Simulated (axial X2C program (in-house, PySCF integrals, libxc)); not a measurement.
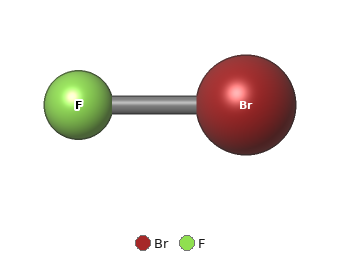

Figure 1. The molecule at the reference distance of 1.762 Å.

# Run report: BrF, relativistic diatomic calculation

BrF, single determinant with M_S = 1 and |Λ| = 1 (not the lowest found). Computed at this level: PBE0, spin-free X2C-1e, Br dyall-v3z, F dyall-v3z (cores contracted) (axial X2C program (in-house, PySCF integrals, libxc)).

**Input file**
```
{"zs": [35, 9], "q": 0, "bas": ["dyall-v3z", "dyall-v3z"], "levels": ["PBE0", "HF", "PW91", "r2SCAN"], "cc": false, "r0": 1.78, "npts": 10, "nst": 2, "ntry": 6, "thr": -0.6}
```

The line is the task of a batch: nuclear charges, charge, bases, the levels to run, a first guess of the distance and further settings. This report covers PBE0 without spin-orbit coupling. The log is that of the reference distance 1.762 Å.

Hardware: 1 thread of Arm Neoverse N1, 16 GiB of memory available, shared host.

The run was one of a batch that the task file lists, launched with:
```bash
python <driver script> task.json out
```

**Log**
```
spin-free X2C-1e  PBE0
basis functions 110  fitting functions 718  grid points 5075
iter        total energy     max residual
   1      -2705.744413089     5.78e-01
   2      -2705.783365806     2.36e-03
   3      -2705.783406255     1.27e-03
   4      -2705.783411847     9.10e-04
   5      -2705.783418554     2.88e-04
   6      -2705.783418799     1.83e-04
   7      -2705.783418913     1.22e-05
   8      -2705.783418914     4.02e-06
converged
one-electron -3950.19048464  Coulomb 1252.84713502  exact exchange -25.29060942  xc functional -77.75265024  nuclear repulsion 94.60319037
```

**The points of the curve**

| R (Å) | E (hartree) | dipole (D; origin at the first atom, positive when the second is positive) | highest filled (eV) | lowest empty (eV) |
| --- | --- | --- | --- | --- |
| 1.533 | −2705.694191 | −0.26 | −4.46 | −5.55 |
| 1.603 | −2705.732298 | −0.66 | −5.07 | −5.71 |
| 1.656 | −2705.753870 | −0.94 | −5.52 | −5.83 |
| 1.709 | −2705.770609 | −1.21 | −5.98 | −5.95 |
| 1.762 | −2705.783419 | −1.45 | −6.42 | −6.07 |
| 1.824 | −2705.794262 | −1.70 | −6.91 | −6.21 |
| 1.885 | −2705.801534 | −1.93 | −7.36 | −6.34 |
| 1.965 | −2705.806847 | −2.17 | −7.89 | −6.50 |
| 2.062 | −2705.808862 | −2.43 | −8.46 | −6.68 |

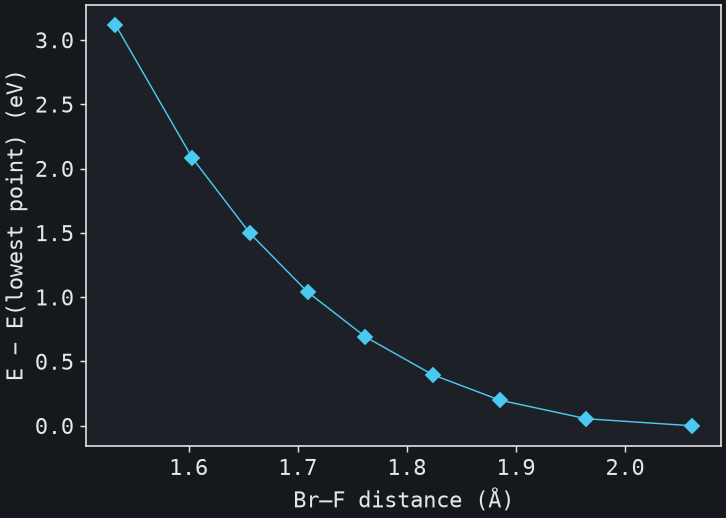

Figure 2. Energy at 9 bond lengths, for one set of occupations held fixed; the line joins the points. The lowest point is at 2.06 Å, the end of the range, so no minimum is bracketed. The lowest point lies 0.77 eV below Br + F.

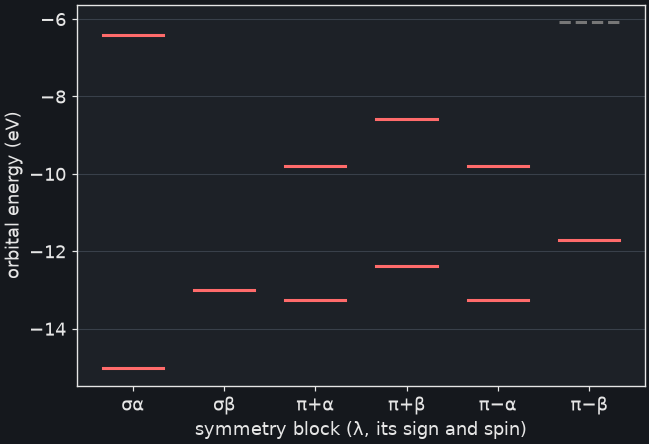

Figure 3. Orbital energies near the frontier at 1.76 Å, filled (solid) and empty (dashed); a label such as π−α means λ = −1 and α spin. The highest filled orbital (σα; 60 % Br p, 23 % F p) lies at −6.42 eV, the lowest empty one (π−β; 80 % Br p, 19 % F p) at −6.07 eV.

**Results in brief**

- outcome: converged
- largest ⟨S²⟩ along the curve: 2.01
- wall time: 3.8 s
- peak memory: 0.26 GiB

**Notes**

Limits: 9 of the 10 points asked for were kept; at some distances an empty level lies below a filled one, since the occupations are held fixed.
